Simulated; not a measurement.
# States layer by layer in K/Au(100)

The density of states of K/Au(100), projected onto the atoms of each layer (PBE, 5 × 5 k-points in the plane). Symbols along the top name the layers, the dashed line is the Fermi level. The brightest or darkest 1 % of values share one colour.

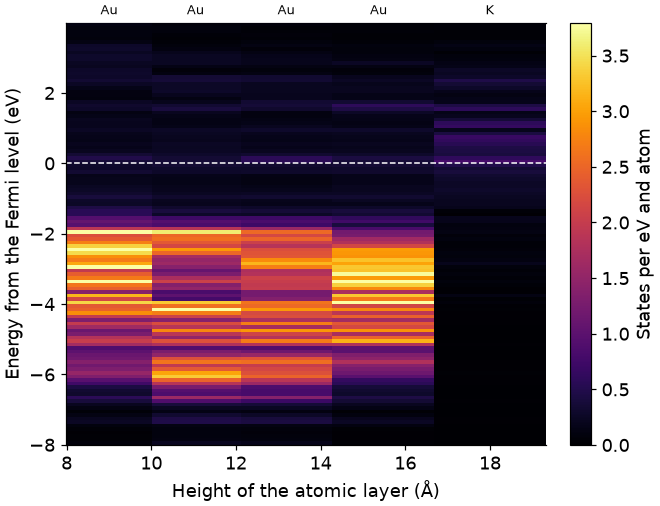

Within 1 eV of the Fermi level the K layer at 18.0 Å has the most states, 0.41 per eV and atom, and the Au layers at 9.0, 11.0, 13.2 and 15.4 Å the fewest, 0.25. There is one K atom to 16.6 Å² of surface. K sits on the upper face alone, in hollows; whether it would rather sit elsewhere isn't told here. The lower face is bare. Spin–orbit coupling is left out.

Unless a measurement is named, the values are calculated.

Cost of the run (relaxation of atoms and DOS, PBE, KAu8, 18 atoms, k-mesh 5×5×1, cutoff 420 eV): 3 min of wall time on 4 threads of Arm Neoverse V1, shared host.
